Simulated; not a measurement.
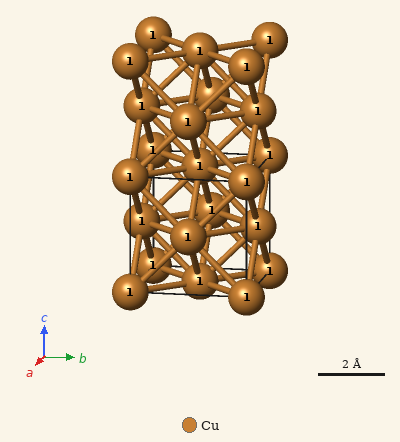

Figure 1. The structure (ball-and-stick view of the cell 4 times as large as that of the calculation, set on its symmetry axes, repeated 1 × 1 × 2, seen slightly off an axis; atoms are numbered from 1 in the order of the input).

## Single-point calculation, with input and output: Cu

Cu (1 atom in the cell), computed with DFT, PBE, all-electron LAPW.

The run did not end well. Figures and captions count atoms from 1; the log counts them from 0 in places.

**The input**
```yaml
crystal:
  lattice:
    - [0.0, 1.8153012902, 1.8153012902]
    - [1.8153012902, 0.0, 1.8153012902]
    - [1.8153012902, 1.8153012902, 0.0]
  atoms:
    - { symbol: Cu, position: [0.0, 0.0, 0.0] }
kpoints:
  mp_grid: { grid: [18, 18, 18] }
  band_path:
    path:
      - [0.0, 0.0, 0.0]
      - [0.5, 0.0, 0.5]
      - [0.625, 0.25, 0.625]
      - [0.375, 0.375, 0.75]
      - [0.0, 0.0, 0.0]
      - [0.5, 0.5, 0.5]
      - [0.5, 0.25, 0.75]
      - [0.5, 0.0, 0.5]
    npoints: 14
scf:
  occupations: { method: fermi_dirac, width: 0.05 }
  lower_state_search: full
hamiltonian:
  xc: pbe
  pseudopotentials: { kind: all_electron, lapw: { basis_error: 0.001 } }
output:
  forces: true
  stress: true
  eigenvalues: true
  populations: true
```

Command:
```bash
dft run input.yaml --threads 1 --pin off --max-ram 2048MiB --backend cpu --events-out ev --progress --plain --runs-dir out
```

**Log**
```
Cu: projections on atomic orbitals take those of the free atom 1s2 2s2 2p6 3s2 3p6 3d10 4s1, of charge +0.00 (hamiltonian.pseudopotentials.projection_atoms)
LAPW: plane waves up to 8.748 Å⁻¹, error target 1.0e-3 eV per atom; small_component_spin mean_spin; Cu in spheres of 1.284 Å, 19 of its electrons in bands, Dirac shells [] (how accurate: hamiltonian.pseudopotentials.lapw.basis_error, Limitations)
the run goes by scf.lower_state_search full: where its kind and settings allow, a search for a lower-energy state can add stability tests and further SCF calculations, which can take many times as long as the SCF (see the manual's entry of the key); standard usually adds fewer, off none
Engine: dft, aarch64-unknown-linux-gnu
Pseudopotentials: kind: all_electron
Pseudopotential: Cu, LAPW, valence charge 19, lapw/all_electron/scalar/gaussian/Cu, Koelling and Harmon's equation, gaussian nucleus
Functional definition: PBE
  parameter kappa = 0.804
  parameter beta = 0.06672455060314922
  exchange = pbe_x(kappa = kappa, mu = beta*pi^2/3)
  correlation = pbe_c(beta = beta)
Crystal: 1 atoms, lattice volume = 11.964 Å³
Basis set: ecut = 291.5934453424481 eV, 137 PW (Γ), exchange–correlation at level 2
Bands: 14, of which v1, the nominal top of the filled ones, is band 10 counted from 1 (9 counted from 0)
Symmetry: 48 space group operations
Space group: Fm-3m (ITA 225), of the structure as read, at distance tolerance 2.3e-5 Å
k-points: 195 of 5832
Non-local potential: Cu, projectors of the file, none
Initial density: superposition of atomic densities (chi_scale 0.1, normalization cell)
Initial wavefunctions: plane waves of lowest kinetic energy (no species holds an atomic orbital)
Functional: x = pbe(κ = 0.804, μ = 0.2195149727645171), c = pbe(β = 0.06672455060314922)
iter 1 solved again at ethr=5.80e-4 eV; its pass at ethr=1.00e-1 eV (dr2=1.10e-1 eV) is discarded
SCF iter   1: F=—  HF=-45035.168560 eV  |F-HF|=—  |Δ(HF+E_count)|=         —  Δρ=4.41e-2  dr2=1.10e-1  ethr=5.80e-4  ⟨swp⟩=2.6  Hψ=19478  notcnv=0
preconditioner: auto → none  [metal: Δε(μ)=0.024 eV  Ē_g=15.753 eV  σ=0.050 eV  W_gap=0.12  n_scr=0 (ndim 8)  ℏωp=35.6 eV  f_vac=0.000  D(μ)=0.50/eV (n_scr^D=0)]
SCF iter   2: F=—  HF=-45036.010455 eV  |F-HF|=—  |Δ(HF+E_count)|=   8.42e-1  Δρ=2.67e-2  dr2=4.20e-2  ethr=5.80e-4  ⟨swp⟩=3.0  Hψ=9307  notcnv=0
iter 3 solved again at ethr=2.11e-6 eV; its pass at ethr=2.21e-4 eV (dr2=4.01e-4 eV) is discarded
SCF iter   3: F=—  HF=-45034.390730 eV  |F-HF|=—  |Δ(HF+E_count)|=    1.62e0  Δρ=2.37e-3  dr2=4.01e-4  ethr=2.11e-6  ⟨swp⟩=2.2  Hψ=13897  notcnv=0
SCF iter   4: F=—  HF=-45034.302138 eV  |F-HF|=—  |Δ(HF+E_count)|=   8.86e-2  Δρ=4.98e-3  dr2=1.36e-3  ethr=2.11e-6  ⟨swp⟩=3.0  Hψ=9019  notcnv=0
SCF iter   5: F=—  HF=-45034.294105 eV  |F-HF|=—  |Δ(HF+E_count)|=   8.03e-3  Δρ=8.43e-4  dr2=3.71e-5  ethr=2.11e-6  ⟨swp⟩=2.3  Hψ=7443  notcnv=0
SCF iter   6: F=—  HF=-45034.293917 eV  |F-HF|=—  |Δ(HF+E_count)|=   1.88e-4  Δρ=2.50e-5  dr2=3.29e-8  ethr=1.95e-7  ⟨swp⟩=2.0  Hψ=7332  notcnv=0
SCF iter   7: F=-45034.293917 eV  HF=-45034.293918 eV  |F-HF|=2.51e-8  |Δ(HF+E_count)|=   9.43e-8  Δρ=3.53e-6  dr2=9.69e-10  ethr=1.73e-10  ⟨swp⟩=3.0  Hψ=8026  notcnv=0
SCF 1 converged in 7 iterations: F = -45034.293917 eV  dr2 = 9.69e-10
NSCF: frozen V_eff on 99 k-points
Symmetry: 1 space group operations
k-points: 2920 of 5832 (time reversal used)
Initial density: read from a saved state, or passed on in memory by an earlier SCF of this step, an earlier step, the calling program or the single point that the run made first
iter 1 solved again at ethr=2.67e-9 eV; its pass at ethr=1.00e-1 eV (dr2=5.07e-7 eV) is discarded
SCF iter   1: F=—  HF=-45034.293918 eV  |F-HF|=—  |Δ(HF+E_count)|=         —  Δρ=3.53e-6  dr2=9.61e-10  ethr=2.67e-9  ⟨swp⟩=6.9  Hψ=424664  notcnv=0
preconditioner: auto → none  [metal: Δε(μ)=0.059 eV  Ē_g=16.894 eV  σ=0.050 eV  W_gap=0.27  n_scr=0 (ndim 8)  ℏωp=35.6 eV  f_vac=0.000  D(μ)=0.31/eV (n_scr^D=0)]
```

**Outcome**

- outcome: stopped at the time limit
- space group (tolerance 0.01 Å): Fm-3m (225)
- hardware: 1 thread of Arm Neoverse V2, 112 GiB of memory available, shared host
- wall time: 2.2 min
- peak memory: 1.8 GiB

**What went wrong**

Settings chosen away from the usual ones: scf.lower_state_search = "full". The run was cut off by its time limit, so the output is incomplete.
